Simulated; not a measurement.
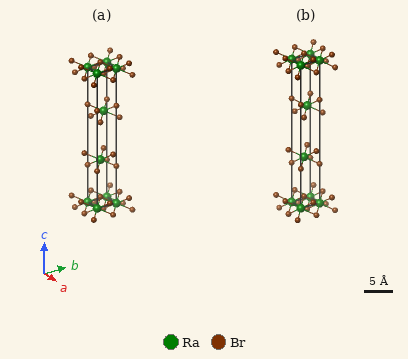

The structure of a crystal of RaBr2 (built on the CdCl2 type) (coarse preliminary run) before (left) and after (right) a relaxation, at one scale.

Style: ball-and-stick. Shown: the conventional cell (3 times the calculation's cell), slightly off an axis. Lengths and directions refer to the drawn axes.

Case: volume 67.398 Å^3/atom.

All numbers below come from DFT PBE, scalar-relativistic, plane waves, PAW.

Input
```yaml
crystal:
  lattice:
    - [2.6452363796, 1.5272279359, 8.3415679419]
    - [-2.6452363796, 1.5272279359, 8.3415679419]
    - [0.0, -3.0544558717, 8.3415679419]
  atoms:
    - { symbol: Ra, position: [0.0, 0.0, 0.0] }
    - { symbol: Br, position: [0.2761433227, 0.2761433227, 0.2761433227] }
    - { symbol: Br, position: [0.7238566773, 0.7238566773, 0.7238566773] }
basis:
  ecutwfc: 600
  ecutrho_ratio: 5
kpoints:
  mp_grid: { grid: [4, 4, 4] }
hamiltonian:
  xc: pbe
scf:
  occupations: { method: gaussian, width: 0.05 }
output:
  forces: true
  stress: true
  eigenvalues: true
relax:
  f_tol: 0.01
  max_steps: 40
  cell: { stress_tol: 0.1, fix: [volume] }
```

Command:
```bash
dft run input.yaml --threads 2 --pin off --max-ram 3072MiB --backend cpu --events-out ev --progress --plain --runs-dir out
```

What changed between the two?

The largest moves relative to the cell, 0.017 Å, are those of Br2 and Br3. Br3 goes along +c. Ra stays in place. The drawn cell changes at constant volume: a = b 5.290 → 5.140 Å (−2.8 %), c 25.025 → 26.514 Å (+6.0 %). Some distances before and after: Ra1–Br2 3.373 → 3.340 Å. Bond angles that change, for instance: Ra1–Br3–Ra1 103.3° → 100.6°, Br2–Ra1–Br3 76.7° → 79.4°, Br2–Ra1–Br2 103.3° → 100.6°. The space group stays R-3m (No. 166). Over 3 accepted moves (5 points after the start) the energy falls by 6.9 meV per atom. The largest force component goes from 0.0041 to 0.00054 eV/Å. The pressure goes from −0.42 to −0.03 GPa. The line search rejected the trial step at point 3 of the run. At 1 point the geometry stayed and the basis and grid were re-selected for the new cell (energy shift of less than 0.05 meV per atom at most each time).

A run of the PBE fixed-volume relaxation behind this (3 atoms in its input) took 18 s on 2 threads of Arm Neoverse V2, with a peak memory of 0.84 GiB. The host was shared, and the program was a development build.
